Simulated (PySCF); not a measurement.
**C₇H₃CuF₆O₂ (Cu(hfac)(C2H2)): density, localisation and related maps**

```yaml
atoms:
  - { symbol: Cu, position_ang: [-0.5476, -1.7551, 0.4195] }
  - { symbol: O, position_ang: [1.1320, -1.0209, -0.2643] }
  - { symbol: C, position_ang: [1.2952, 0.2002, -0.4849] }
  - { symbol: C, position_ang: [2.7064, 0.5442, -0.9894] }
  - { symbol: F, position_ang: [3.0204, -0.2211, -2.0286] }
  - { symbol: F, position_ang: [3.5965, 0.3198, -0.0236] }
  - { symbol: F, position_ang: [2.8205, 1.8175, -1.3651] }
  - { symbol: C, position_ang: [0.3806, 1.2483, -0.3131] }
  - { symbol: C, position_ang: [-0.9203, 1.0412, 0.1632] }
  - { symbol: C, position_ang: [-1.8415, 2.2609, 0.3236] }
  - { symbol: F, position_ang: [-2.9135, 2.1239, -0.4527] }
  - { symbol: F, position_ang: [-1.2416, 3.4056, 0.0006] }
  - { symbol: F, position_ang: [-2.2533, 2.3531, 1.5853] }
  - { symbol: O, position_ang: [-1.4686, -0.0353, 0.4921] }
  - { symbol: H, position_ang: [0.6924, 2.2601, -0.5585] }
  - { symbol: C, position_ang: [-1.6458, -3.2776, 1.0196] }
  - { symbol: C, position_ang: [-0.5229, -3.7044, 0.6960] }
  - { symbol: H, position_ang: [-2.6707, -3.2106, 1.3604] }
  - { symbol: H, position_ang: [0.3192, -4.3565, 0.5046] }
```

Geometry: PBE0-D3(BJ)/def2-SVP.

Level of theory: PySCF, CAM-B3LYP/def2-SVPD, SCF density, gas phase.

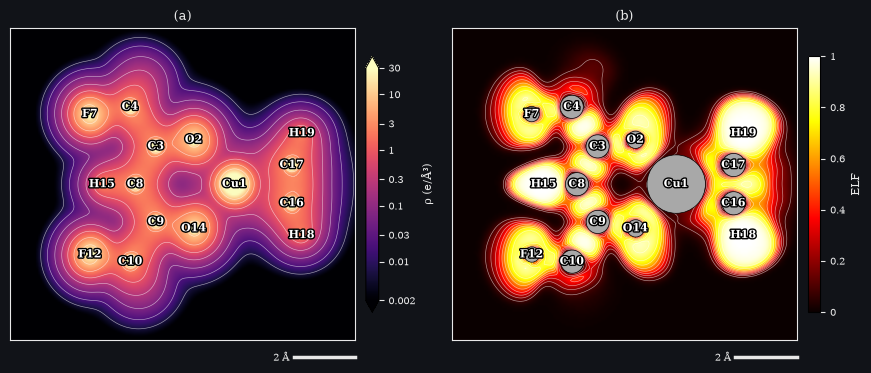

Figure 1. (a) electron density; (b) ELF on the plane of atoms O14, Cu1 and C16. Grey discs cover the atomic cores in the ELF map.

**Read the bonding off the picture.**

The plane passes through Cu, O, C, F and H nuclei. C–C (1.24 Å): ρ is about 2.5 e/Å³ halfway; the ELF peaks at about 0.85 between the atoms; a short, multiple covalent bond. C–O (1.25 Å): the density is about 3 e/Å³ at the midpoint; the ELF peaks at about 0.90 between the atoms (a short, strongly polar bond). C–F (1.33 Å): the density is about 2.4 e/Å³ at the midpoint; the ELF peaks at about 0.85 between the atoms: a shared but strongly polarised pair. Cu–O (1.95 Å): ρ at the midpoint is about 0.54 e/Å³; the ELF peaks at about 0.90 in the valence shell of O, 0.6 Å from its nucleus, and is about 0.10 at the midpoint. C–Cu (1.97 Å): ρ is about 0.65 e/Å³ halfway; the ELF peaks at about 0.70 in the valence shell of C, 0.6 Å from its nucleus, and is about 0.25 at the midpoint. The ELF also peaks beside F12 and F7, away from the bonds: lone-pair regions.

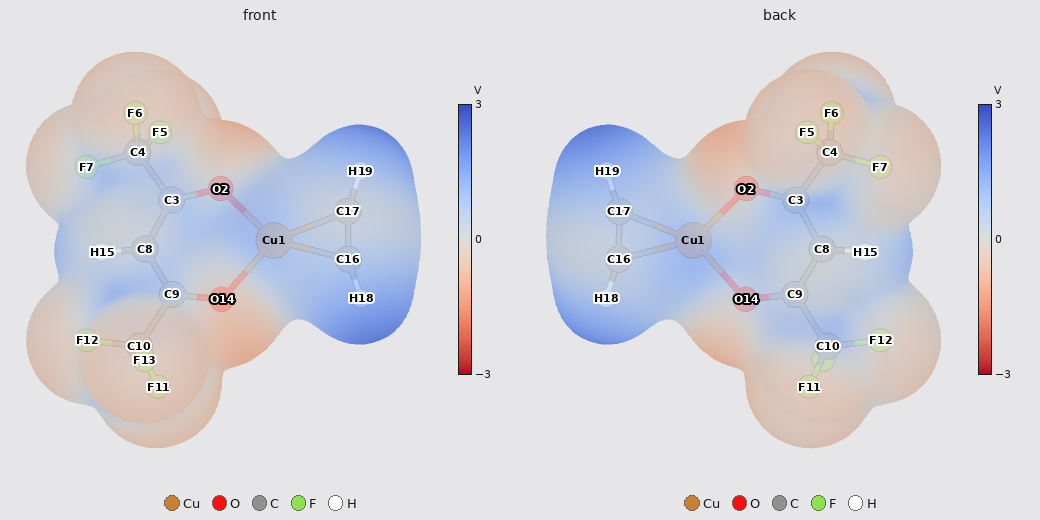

Figure 2. The molecular electrostatic potential painted on the density surface at 0.002 e/bohr³, seen from the front and from behind; the colour scale runs from red (negative) to blue (positive).

**Which sites attract a positive test charge, and which a negative one?**

A positive charge is drawn to the negative regions and a negative charge to the positive ones. The most negative region (about −0.9 V) lies over O2 and O14, the most positive (about +2.1 V) over H18 and H19.

**How polar is the molecule by this calculation?**

Its dipole moment is 4.10 D.

Cost: the TDDFT CAM-B3LYP/def2-SVPD run behind this (19 atoms in its input) took 3 min (wall time) on 2 threads of Intel Xeon 6975P-C, with a peak memory of 3.5 GiB. The host was shared, so the time is rough.
